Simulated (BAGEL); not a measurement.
# OH− (hydroxide): HF/def2-SVP (DC, density fitting with svp-jkfit)

Aim: the energy change on altering one bond length of OH− (hydroxide) at HF/def2-SVP (DC, density fitting with svp-jkfit), from 2 runs. 

The calculation is run with BAGEL 1.2.2.

12 further runs of the same task are left out: 12 set aside as unsound or not needed.

## Step 1: The structure to begin with

OH− has 2 atoms, charge -1, and is taken as a singlet. As SMILES, `[OH-]`. The shape is that of a PBE0-D4/def2-TZVPD optimisation.

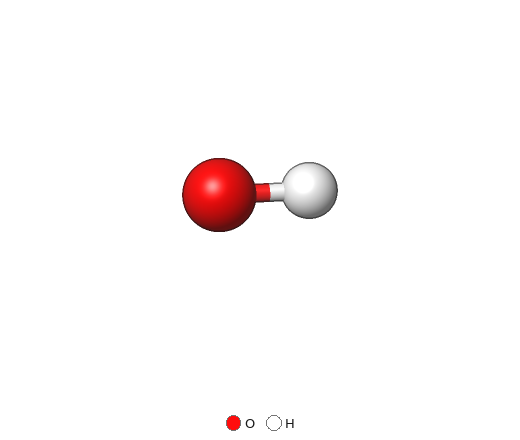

The structure, seen from a chosen angle (oxygen red, hydrogen white).

## Step 2: A single-point energy at HF/def2-SVP (DC, density fitting with svp-jkfit)

job.json

```json
{ "bagel": [

{
  "title": "molecule",
  "basis": "svp",
  "df_basis": "svp-jkfit",
  "geometry": [
    { "atom": "O", "xyz": [     0.77818922,    -0.24906590,     0.40156680 ] },
    { "atom": "H", "xyz": [    -0.77818922,     0.24906590,    -0.40156680 ] }
  ]
},

{ "title": "hf", "charge": -1 },

{ "title": "dhf", "charge": -1, "gaunt": false, "breit": false, "pop": true }

]}
```

Started as:

```bash
$ BAGEL_NUM_THREADS=1 BAGEL job.json > job.out
```

Standard output:

```text
* using 1 threads per process

  ===============================================================
  ===============================================================

  *** Geometry ***

  { "atom" : "O", "xyz" : [      0.778189,     -0.249066,      0.401567 ] },
  { "atom" : "H", "xyz" : [     -0.778189,      0.249066,     -0.401567 ] },

  Number of auxiliary basis functions:       95

  Since a DF basis is specified, we compute 2- and 3-index integrals:
    o Being stored without compression. Storage requirement is 0.000 GB

  Number of basis functions:       19
  Number of electrons      :        9

    * METHOD: MOLECULE                             0.01

  *** RHF ***

  === Nuclear Repulsion ===
     4.3935670415

      * DIIS with orbital gradients will be used.

  === RHF iteration (svp) ===
      0        -75.03506405          0.08867284           0.00
      1        -75.18319579          0.05184435           0.00
      2        -75.26720074          0.00329145           0.00
      3        -75.26760093          0.00047338           0.00
      4        -75.26761627          0.00012790           0.00
      5        -75.26761793          0.00001774           0.00
      6        -75.26761797          0.00000229           0.00
      7        -75.26761797          0.00000068           0.00
      8        -75.26761797          0.00000009           0.00
      9        -75.26761797          0.00000002           0.00
     10        -75.26761797          0.00000001           0.00
    * SCF iteration converged.

    * Permanent dipole moment:
           (    0.460767,    -0.147472,     0.237768) a.u.

    * METHOD: HF                                   0.02

  *** Geometry (Relativistic) ***

  *** Dirac HF ***

  === Nuclear Repulsion ===
     4.3935670415

      * DIIS with orbital gradients will be used.

  === Dirac RHF iteration (svp, RKB) ===
      0        -75.32159502          0.00011367           0.03
      1        -75.32159643          0.00002212           0.03
      2        -75.32159695          0.00001344           0.03
      3        -75.32159714          0.00000351           0.03
      4        -75.32159721          0.00000115           0.03
      5        -75.32159722          0.00000024           0.03
      6        -75.32159722          0.00000006           0.03
      7        -75.32159722          0.00000001           0.03
      8        -75.32159722          0.00000000           0.03
    * SCF iteration converged.

    * Permanent dipole moment: Dirac Hartree-Fock
           (    0.457545,    -0.146441,     0.236105) a.u.
    * Printing out population analysis to dhf.log

    * METHOD: DHF                                  0.34

  ===============================================================
```

dhf.log:

```text
spatial MO 1 o_0:s      1.00013133
spatial MO 1 o_0:p      0.00000191
spatial MO 1 o_0:d     -0.00000008
spatial MO 1 h_0:s      0.00008785
spatial MO 1 h_0:p     -0.00022101

spatial MO 1 Positive energy basis functions: 0.99923314
spatial MO 1 Negative energy basis functions: 0.00076686

spatial MO 2 o_0:s      0.81198868
spatial MO 2 o_0:p      0.00978037
spatial MO 2 o_0:d      0.00038236
spatial MO 2 h_0:s      0.16484629
spatial MO 2 h_0:p      0.01300230

spatial MO 2 Positive energy basis functions: 0.99992612
spatial MO 2 Negative energy basis functions: 0.00007388

spatial MO 3 o_0:s      0.11195142
spatial MO 3 o_0:p      0.58162976
spatial MO 3 o_0:d      0.00234230
spatial MO 3 h_0:s      0.30290793
spatial MO 3 h_0:p      0.00116859

spatial MO 3 Positive energy basis functions: 0.99995190
spatial MO 3 Negative energy basis functions: 0.00004810

spatial MO 4 o_0:s      0.00000204
spatial MO 4 o_0:p      0.98950523
spatial MO 4 o_0:d      0.00030586
spatial MO 4 h_0:s      0.00001241
spatial MO 4 h_0:p      0.01017446

spatial MO 4 Positive energy basis functions: 0.99994390
spatial MO 4 Negative energy basis functions: 0.00005610

spatial MO 5 o_0:s      0.00000000
spatial MO 5 o_0:p      0.98950781
spatial MO 5 o_0:d      0.00030590
spatial MO 5 h_0:s      0.00000000
spatial MO 5 h_0:p      0.01018629

spatial MO 5 Positive energy basis functions: 0.99994396
spatial MO 5 Negative energy basis functions: 0.00005604

spatial MO 6 o_0:s     -0.11484420
spatial MO 6 o_0:p      0.10382827
spatial MO 6 o_0:d     -0.00034025
spatial MO 6 h_0:s      1.03522254
spatial MO 6 h_0:p     -0.02386636

spatial MO 6 Positive energy basis functions: 0.99998065
spatial MO 6 Negative energy basis functions: 0.00001935

spatial MO 7 o_0:s      0.02261530
spatial MO 7 o_0:p      0.15609572
spatial MO 7 o_0:d      0.03521544
spatial MO 7 h_0:s      0.65569498
spatial MO 7 h_0:p      0.13037855

spatial MO 7 Positive energy basis functions: 0.99993844
spatial MO 7 Negative energy basis functions: 0.00006156

spatial MO 8 o_0:s      0.39549557
spatial MO 8 o_0:p      0.59026800
spatial MO 8 o_0:d     -0.00121267
spatial MO 8 h_0:s     -0.01247650
spatial MO 8 h_0:p      0.02792560

spatial MO 8 Positive energy basis functions: 0.99989538
spatial MO 8 Negative energy basis functions: 0.00010462

spatial MO 9 o_0:s      0.00015213
spatial MO 9 o_0:p      1.00026197
spatial MO 9 o_0:d      0.00002476
spatial MO 9 h_0:s     -0.00000803
spatial MO 9 h_0:p     -0.00043083

spatial MO 9 Positive energy basis functions: 0.99989751
spatial MO 9 Negative energy basis functions: 0.00010249

spatial MO 10 o_0:s      0.00000000
spatial MO 10 o_0:p      1.00043073
spatial MO 10 o_0:d      0.00002503
spatial MO 10 h_0:s     -0.00000000
spatial MO 10 h_0:p     -0.00045576

spatial MO 10 Positive energy basis functions: 0.99989736
spatial MO 10 Negative energy basis functions: 0.00010264

spatial MO 11 o_0:s      0.74600282
spatial MO 11 o_0:p      0.45116058
spatial MO 11 o_0:d     -0.00058109
spatial MO 11 h_0:s     -0.25314440
spatial MO 11 h_0:p      0.05656209

spatial MO 11 Positive energy basis functions: 0.99991041
spatial MO 11 Negative energy basis functions: 0.00008959

spatial MO 12 o_0:s      0.00000000
spatial MO 12 o_0:p      0.01088481
spatial MO 12 o_0:d      0.07700992
spatial MO 12 h_0:s      0.00000000
spatial MO 12 h_0:p      0.91210527

spatial MO 12 Positive energy basis functions: 0.99994144
spatial MO 12 Negative energy basis functions: 0.00005856

spatial MO 13 o_0:s      0.00000000
spatial MO 13 o_0:p      0.01087376
spatial MO 13 o_0:d      0.07699792
spatial MO 13 h_0:s      0.00000000
spatial MO 13 h_0:p      0.91212832

spatial MO 13 Positive energy basis functions: 0.99994143
spatial MO 13 Negative energy basis functions: 0.00005857

spatial MO 14 o_0:s      0.02335844
spatial MO 14 o_0:p      0.11511988
spatial MO 14 o_0:d      0.10691103
spatial MO 14 h_0:s      0.02415987
spatial MO 14 h_0:p      0.73045077

spatial MO 14 Positive energy basis functions: 0.99987970
spatial MO 14 Negative energy basis functions: 0.00012030

spatial MO 15 o_0:s      0.00000000
spatial MO 15 o_0:p      0.00000000
spatial MO 15 o_0:d      0.99999996
spatial MO 15 h_0:s      0.00000000
spatial MO 15 h_0:p      0.00000003

spatial MO 15 Positive energy basis functions: 0.99988822
spatial MO 15 Negative energy basis functions: 0.00011178

spatial MO 16 o_0:s      0.00000000
spatial MO 16 o_0:p      0.00000000
spatial MO 16 o_0:d      1.00000000
spatial MO 16 h_0:s     -0.00000000
spatial MO 16 h_0:p      0.00000000

spatial MO 16 Positive energy basis functions: 0.99988821
spatial MO 16 Negative energy basis functions: 0.00011179

spatial MO 17 o_0:s      0.00000000
spatial MO 17 o_0:p     -0.00081240
spatial MO 17 o_0:d      0.92265966
spatial MO 17 h_0:s      0.00000001
spatial MO 17 h_0:p      0.07815273

spatial MO 17 Positive energy basis functions: 0.99987983
spatial MO 17 Negative energy basis functions: 0.00012017

spatial MO 18 o_0:s      0.00000000
spatial MO 18 o_0:p     -0.00081231
spatial MO 18 o_0:d      0.92267119
spatial MO 18 h_0:s      0.00000000
spatial MO 18 h_0:p      0.07814112

spatial MO 18 Positive energy basis functions: 0.99987983
spatial MO 18 Negative energy basis functions: 0.00012017

spatial MO 19 o_0:s      0.00314646
spatial MO 19 o_0:p     -0.00772409
spatial MO 19 o_0:d      0.85728275
spatial MO 19 h_0:s      0.08269704
spatial MO 19 h_0:p      0.06459784

spatial MO 19 Positive energy basis functions: 0.99984707
spatial MO 19 Negative energy basis functions: 0.00015293
```

It took 0.54 s on 1 thread of Arm Neoverse V2, shared host.

## Step 3: The distorted shape

calc.json

```json
{ "bagel": [

{
  "title": "molecule",
  "basis": "svp",
  "df_basis": "svp-jkfit",
  "geometry": [
    { "atom": "O", "xyz": [     0.62256082,    -0.19925650,     0.32125911 ] },
    { "atom": "H", "xyz": [    -0.77818922,     0.24906590,    -0.40156680 ] }
  ]
},

{ "title": "hf", "charge": -1 },

{ "title": "dhf", "charge": -1, "gaunt": "false", "breit": "false", "pop": "true" }

]}
```

Started as:

```bash
$ BAGEL_NUM_THREADS=1 BAGEL calc.json > calc.out
```

Standard output:

```text
* using 1 threads per process

  ===============================================================
  ===============================================================

  *** Geometry ***

  { "atom" : "O", "xyz" : [      0.622561,     -0.199257,      0.321259 ] },
  { "atom" : "H", "xyz" : [     -0.778189,      0.249066,     -0.401567 ] },

  Number of auxiliary basis functions:       95

  Since a DF basis is specified, we compute 2- and 3-index integrals:
    o Being stored without compression. Storage requirement is 0.000 GB

  Number of basis functions:       19
  Number of electrons      :        9

    * METHOD: MOLECULE                             0.01

  *** RHF ***

  === Nuclear Repulsion ===
     4.8817065801

      * DIIS with orbital gradients will be used.

  === RHF iteration (svp) ===
      0        -75.03314386          0.08866328           0.00
      1        -75.18369860          0.04996228           0.00
      2        -75.25745191          0.00234197           0.00
      3        -75.25760831          0.00027162           0.00
      4        -75.25761188          0.00007371           0.00
      5        -75.25761228          0.00001454           0.00
      6        -75.25761231          0.00000249           0.00
      7        -75.25761231          0.00000062           0.00
      8        -75.25761231          0.00000011           0.00
      9        -75.25761231          0.00000002           0.00
     10        -75.25761231          0.00000001           0.00
    * SCF iteration converged.

    * Permanent dipole moment:
           (    0.527736,    -0.168906,     0.272326) a.u.

    * METHOD: HF                                   0.02

  *** Geometry (Relativistic) ***

  *** Dirac HF ***

  === Nuclear Repulsion ===
     4.8817065801

      * DIIS with orbital gradients will be used.

  === Dirac RHF iteration (svp, RKB) ===
      0        -75.31154671          0.00011368           0.03
      1        -75.31154799          0.00002097           0.03
      2        -75.31154841          0.00001193           0.03
      3        -75.31154856          0.00000276           0.03
      4        -75.31154859          0.00000080           0.03
      5        -75.31154860          0.00000016           0.03
      6        -75.31154860          0.00000005           0.03
      7        -75.31154860          0.00000001           0.03
    * SCF iteration converged.

    * Permanent dipole moment: Dirac Hartree-Fock
           (    0.525224,    -0.168103,     0.271030) a.u.
    * Printing out population analysis to dhf.log

    * METHOD: DHF                                  0.32

  ===============================================================
```

dhf.log:

```text
spatial MO 1 o_0:s      1.00041457
spatial MO 1 o_0:p      0.00000293
spatial MO 1 o_0:d     -0.00000002
spatial MO 1 h_0:s     -0.00000847
spatial MO 1 h_0:p     -0.00040902

spatial MO 1 Positive energy basis functions: 0.99923335
spatial MO 1 Negative energy basis functions: 0.00076665

spatial MO 2 o_0:s      0.74743175
spatial MO 2 o_0:p      0.01719041
spatial MO 2 o_0:d      0.00077124
spatial MO 2 h_0:s      0.21876588
spatial MO 2 h_0:p      0.01584072

spatial MO 2 Positive energy basis functions: 0.99992668
spatial MO 2 Negative energy basis functions: 0.00007332

spatial MO 3 o_0:s      0.15105197
spatial MO 3 o_0:p      0.60742318
spatial MO 3 o_0:d      0.00289970
spatial MO 3 h_0:s      0.23886247
spatial MO 3 h_0:p     -0.00023732

spatial MO 3 Positive energy basis functions: 0.99994769
spatial MO 3 Negative energy basis functions: 0.00005231

spatial MO 4 o_0:s      0.00000188
spatial MO 4 o_0:p      0.98608005
spatial MO 4 o_0:d      0.00041871
spatial MO 4 h_0:s      0.00000683
spatial MO 4 h_0:p      0.01349252

spatial MO 4 Positive energy basis functions: 0.99994433
spatial MO 4 Negative energy basis functions: 0.00005567

spatial MO 5 o_0:s      0.00000000
spatial MO 5 o_0:p      0.98607318
spatial MO 5 o_0:d      0.00041873
spatial MO 5 h_0:s      0.00000000
spatial MO 5 h_0:p      0.01350809

spatial MO 5 Positive energy basis functions: 0.99994439
spatial MO 5 Negative energy basis functions: 0.00005561

spatial MO 6 o_0:s     -0.14683683
spatial MO 6 o_0:p      0.04038846
spatial MO 6 o_0:d     -0.00015780
spatial MO 6 h_0:s      1.13217745
spatial MO 6 h_0:p     -0.02557128

spatial MO 6 Positive energy basis functions: 0.99998302
spatial MO 6 Negative energy basis functions: 0.00001698

spatial MO 7 o_0:s      0.02078700
spatial MO 7 o_0:p      0.14413309
spatial MO 7 o_0:d      0.04810710
spatial MO 7 h_0:s      0.58748133
spatial MO 7 h_0:p      0.19949149

spatial MO 7 Positive energy basis functions: 0.99993647
spatial MO 7 Negative energy basis functions: 0.00006353

spatial MO 8 o_0:s      0.17148681
spatial MO 8 o_0:p      0.82272778
spatial MO 8 o_0:d     -0.00387952
spatial MO 8 h_0:s     -0.03843403
spatial MO 8 h_0:p      0.04809897

spatial MO 8 Positive energy basis functions: 0.99990481
spatial MO 8 Negative energy basis functions: 0.00009519

spatial MO 9 o_0:s      0.00006494
spatial MO 9 o_0:p      1.00841471
spatial MO 9 o_0:d      0.00029869
spatial MO 9 h_0:s     -0.00000252
spatial MO 9 h_0:p     -0.00877583

spatial MO 9 Positive energy basis functions: 0.99989886
spatial MO 9 Negative energy basis functions: 0.00010114

spatial MO 10 o_0:s      0.00000000
spatial MO 10 o_0:p      1.00845594
spatial MO 10 o_0:d      0.00030307
spatial MO 10 h_0:s     -0.00000000
spatial MO 10 h_0:p     -0.00875901

spatial MO 10 Positive energy basis functions: 0.99989873
spatial MO 10 Negative energy basis functions: 0.00010127

spatial MO 11 o_0:s      1.00885771
spatial MO 11 o_0:p      0.24894127
spatial MO 11 o_0:d     -0.00450406
spatial MO 11 h_0:s     -0.31024345
spatial MO 11 h_0:p      0.05694852

spatial MO 11 Positive energy basis functions: 0.99990306
spatial MO 11 Negative energy basis functions: 0.00009694

spatial MO 12 o_0:s      0.00000000
spatial MO 12 o_0:p      0.00810681
spatial MO 12 o_0:d      0.07720489
spatial MO 12 h_0:s     -0.00000000
spatial MO 12 h_0:p      0.91468829

spatial MO 12 Positive energy basis functions: 0.99993790
spatial MO 12 Negative energy basis functions: 0.00006210

spatial MO 13 o_0:s      0.00000000
spatial MO 13 o_0:p      0.00815311
spatial MO 13 o_0:d      0.07718753
spatial MO 13 h_0:s      0.00000000
spatial MO 13 h_0:p      0.91465936

spatial MO 13 Positive energy basis functions: 0.99993788
spatial MO 13 Negative energy basis functions: 0.00006212

spatial MO 14 o_0:s      0.04007484
spatial MO 14 o_0:p      0.12411172
spatial MO 14 o_0:d      0.16252367
spatial MO 14 h_0:s      0.03691664
spatial MO 14 h_0:p      0.63637313

spatial MO 14 Positive energy basis functions: 0.99986631
spatial MO 14 Negative energy basis functions: 0.00013369

spatial MO 15 o_0:s      0.00000000
spatial MO 15 o_0:p      0.00000000
spatial MO 15 o_0:d      0.99999998
spatial MO 15 h_0:s      0.00000000
spatial MO 15 h_0:p      0.00000002

spatial MO 15 Positive energy basis functions: 0.99988822
spatial MO 15 Negative energy basis functions: 0.00011178

spatial MO 16 o_0:s     -0.00000000
spatial MO 16 o_0:p      0.00000000
spatial MO 16 o_0:d      1.00000000
spatial MO 16 h_0:s      0.00000000
spatial MO 16 h_0:p      0.00000000

spatial MO 16 Positive energy basis functions: 0.99988821
spatial MO 16 Negative energy basis functions: 0.00011179

spatial MO 17 o_0:s      0.00000000
spatial MO 17 o_0:p     -0.00268263
spatial MO 17 o_0:d      0.92207740
spatial MO 17 h_0:s      0.00000002
spatial MO 17 h_0:p      0.08060521

spatial MO 17 Positive energy basis functions: 0.99987702
spatial MO 17 Negative energy basis functions: 0.00012298

spatial MO 18 o_0:s      0.00000000
spatial MO 18 o_0:p     -0.00268223
spatial MO 18 o_0:d      0.92209068
spatial MO 18 h_0:s     -0.00000000
spatial MO 18 h_0:p      0.08059155

spatial MO 18 Positive energy basis functions: 0.99987701
spatial MO 18 Negative energy basis functions: 0.00012299

spatial MO 19 o_0:s      0.00666535
spatial MO 19 o_0:p     -0.00483780
spatial MO 19 o_0:d      0.79423999
spatial MO 19 h_0:s      0.13447786
spatial MO 19 h_0:p      0.06945459

spatial MO 19 Positive energy basis functions: 0.99983285
spatial MO 19 Negative energy basis functions: 0.00016715
```

Run time: 0.52 s. Hardware: 1 thread of Arm Neoverse V2, shared host.

## Step 4: Summary of results

At HF/def2-SVP (DC, density fitting with svp-jkfit):

| quantity | value |
| --- | --- |
| first shape: total energy | -75.32160 Eh |
| distorted shape: total energy | -75.31155 Eh |
| energy change with the O1–H2 bond shortened from 0.964 to 0.867 Å | 0.273 eV |

With the O1–H2 bond shortened from 0.964 to 0.867 Å the energy rises by 0.27 eV (6.3 kcal/mol). The first shape isn't relaxed at this level, so the change isn't measured from a minimum.
